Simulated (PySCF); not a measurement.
C₃H₁₁BrO₃Si₂: NMR shielding calculation

- system: C₃H₁₁BrO₃Si₂
- method: GIAO PBE0/6-31G* NMR shielding, non-relativistic, gas phase (PySCF 2.14.0)

The geometry comes from this level: GFN2-xTB. Figures and captions count atoms from 1; the log counts them from 0 in places.

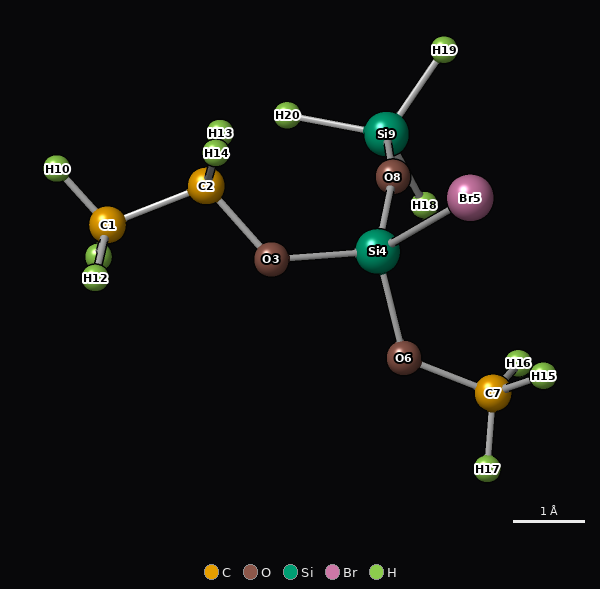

The input geometry (ball-and-stick view, seen at a tilt; atoms are numbered from 1 in the order of the input).

Key numbers:

| quantity | value |
| --- | --- |
| outcome | converged |
| total energy | −3498.669106 hartree |
| HOMO | −7.97 eV |
| LUMO | 0.17 eV |
| dipole moment | 2.48 D |
| isotropic shielding, C | 139.2 to 177.6 ppm |
| isotropic shielding, O | 270.9 to 294.6 ppm |
| isotropic shielding, Si | 427.3 to 462.9 ppm |
| isotropic shielding, Br | 2728.6 ppm |
| isotropic shielding, H | 26.8 to 31.5 ppm |
| hardware | 1 CPU thread, shared host |
| wall time | 30 s |
| peak memory | 0.96 GiB |

Spin–orbit coupling is left out, which matters for the heavy atoms.

Input:
```
{"job": {"xc": "PBE0", "basis": "6-31G*", "kind": "nmr", "pop": false}, "charge": 0, "multiplicity": 1}
C      2.846913    -1.091310    -1.472603
C      2.138469    -0.319828    -0.373700
O      1.080411     0.417877    -0.927531
Si    -0.253016     0.885445    -0.183131
Br     0.089866     2.642591     1.073715
O     -1.226773     1.256532    -1.399191
C     -2.464799     1.898387    -1.311091
O     -0.827659    -0.190201     0.867101
Si    -1.536239    -1.561840     1.373163
H      3.683764    -1.642952    -1.053685
H      2.157365    -1.787691    -1.942918
H      3.213625    -0.402286    -2.228688
H      1.749234    -1.003948     0.389168
H      2.829000     0.379101     0.113690
H     -2.372365     2.851402    -0.783416
H     -3.185003     1.270821    -0.780571
H     -2.814581     2.078698    -2.326703
H     -2.820987    -1.667272     0.683308
H     -1.655981    -1.345531     2.809475
H     -0.636392    -2.657317     1.013380
```

The first line tells a small driver script what to run in PySCF; the rest is the geometry in Å.

Launch command:
```bash
OMP_NUM_THREADS=1 python <driver script> task.json out
```

Output:
```
coarse grid: 78432 points
cycle   1  E = -3498.4538188423  dE =  2.122e-01  |g| = 1.065e+00  |ddm| = 4.121e+00
cycle   2  E = -3498.2083671271  dE =  2.455e-01  |g| = 1.553e+00  |ddm| = 2.094e+00
cycle   3  E = -3498.6667365953  dE = -4.584e-01  |g| = 9.481e-02  |ddm| = 1.350e+00
cycle   4  E = -3498.6685883150  dE = -1.852e-03  |g| = 4.574e-02  |ddm| = 1.604e-01
cycle   5  E = -3498.6690834227  dE = -4.951e-04  |g| = 6.367e-03  |ddm| = 5.022e-02
cycle   6  E = -3498.6690902459  dE = -6.823e-06  |g| = 2.693e-03  |ddm| = 8.529e-03
final grid: 163272 points
cycle   7  E = -3498.6691031089  dE =  1.591e-06  |g| = 4.059e-03  |ddm| = 5.534e-03
cycle   8  E = -3498.6690985578  dE =  4.551e-06  |g| = 6.401e-03  |ddm| = 7.688e-03
cycle   9  E = -3498.6691061331  dE = -7.575e-06  |g| = 3.067e-04  |ddm| = 4.691e-03
cycle  10  E = -3498.6691061489  dE = -1.573e-08  |g| = 3.381e-05  |ddm| = 2.921e-04
cycle  11  E = -3498.6691061491  dE = -2.128e-10  |g| = 7.372e-06  |ddm| = 3.080e-05
```

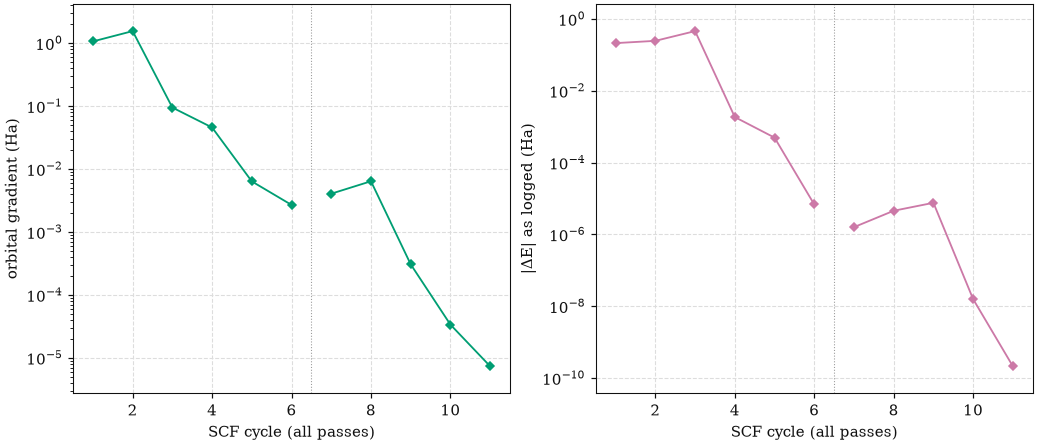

Convergence of the self-consistent field: orbital gradient and size of the energy change against the SCF cycle. The dotted line marks the change from a coarse to the final integration grid. The first 6 cycles use a coarse grid, the final grid takes over at cycle 7, and the field converges after 11 cycles in all.

```
converged SCF energy = -3498.6691061491

GIAO shielding tensors (ppm)
atom      isotropic    diamagn.    paramagn.     s11        s22        s33       span
  0 C      177.595     248.709     -71.114    161.354    176.034    195.396     34.042
  1 C      139.189     243.067    -103.878    111.814    127.224    178.529     66.715
  2 O      270.921     392.009    -121.088    215.286    263.098    334.378    119.092
  3 Si     462.900     883.539    -420.639    436.133    464.153    488.415     52.282
  4 Br    2728.560    3126.796    -398.236   2485.533   2718.111   2982.037    496.504
  5 O      294.624     393.507     -98.882    222.866    307.355    353.652    130.787
  6 C      147.523     242.354     -94.831    123.254    126.858    192.459     69.205
  7 O      281.878     398.825    -116.946    266.951    277.478    301.207     34.256
  8 Si     427.336     882.642    -455.306    398.235    400.580    483.194     84.959
  9 H       31.527      29.132       2.395     27.531     28.686     38.364     10.833
 10 H       31.031      30.438       0.593     26.911     30.293     35.889      8.977
 11 H       30.938      29.468       1.470     26.953     29.490     36.370      9.416
 12 H       28.335      32.437      -4.102     22.133     29.993     32.879     10.746
 13 H       28.259      30.422      -2.163     22.156     29.473     33.148     10.992
 14 H       28.569      27.824       0.745     23.172     28.109     34.426     11.254
 15 H       28.756      28.754       0.001     23.778     26.991     35.498     11.719
 16 H       28.669      28.006       0.663     23.999     26.246     35.762     11.763
 17 H       26.799      30.191      -3.392     22.548     25.579     32.270      9.722
 18 H       26.873      29.768      -2.895     22.799     25.178     32.641      9.842
 19 H       26.814      31.143      -4.329     22.325     26.027     32.090      9.765
```

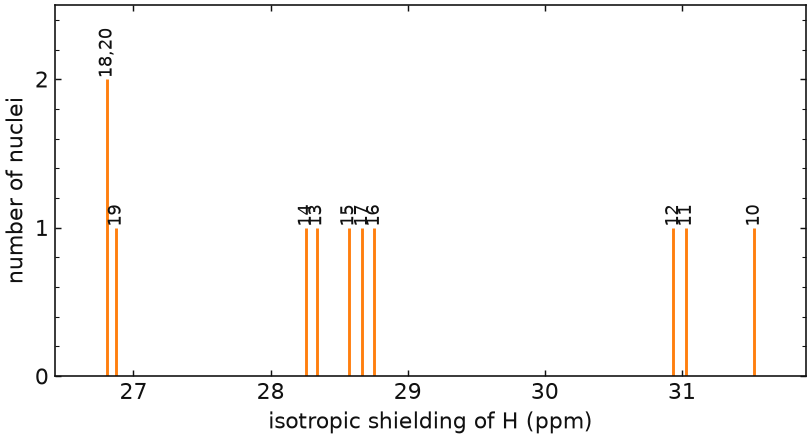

Isotropic shieldings of the hydrogen nuclei in this fixed geometry, labelled by atom number; shielding grows to the right, so chemical shift grows to the left. The least shielded is H18 (26.8 ppm), the most shielded H10 (31.5 ppm).

Hardware: one thread of Arm Neoverse V2. The machine was shared with other jobs.
